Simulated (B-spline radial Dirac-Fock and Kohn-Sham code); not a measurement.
Atomic Pa ([Rn] 5f2 6d1 7s2). Method: the impulse approximation on Dirac–Fock orbitals (average of configuration) (computed with a radial B-spline solver). Open shells are averaged over j.

Predict the main features of the following plot. Compton profiles of the subshells 6p1/2 and 6p3/2, per electron.

6p1/2: J(0) = 0.399, half width 1.1 a.u., ⟨p⟩ = 2.15 a.u.; 6p3/2: J(0) = 0.459, half width 0.94 a.u., ⟨p⟩ = 1.85 a.u. Of these the tallest at pz = 0 is 6p3/2.

Here it is:

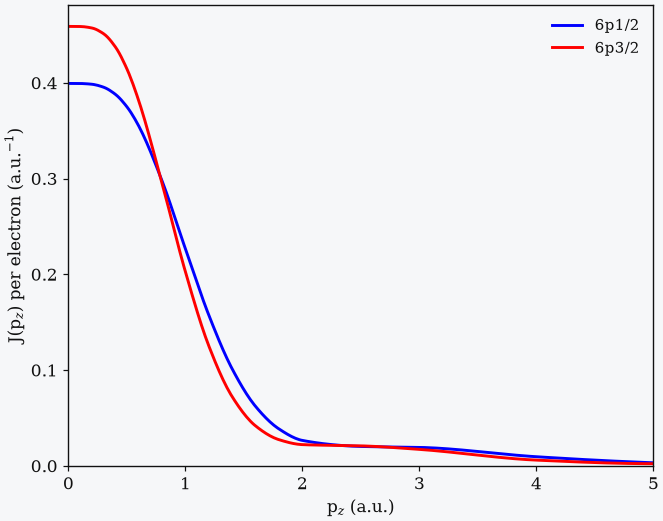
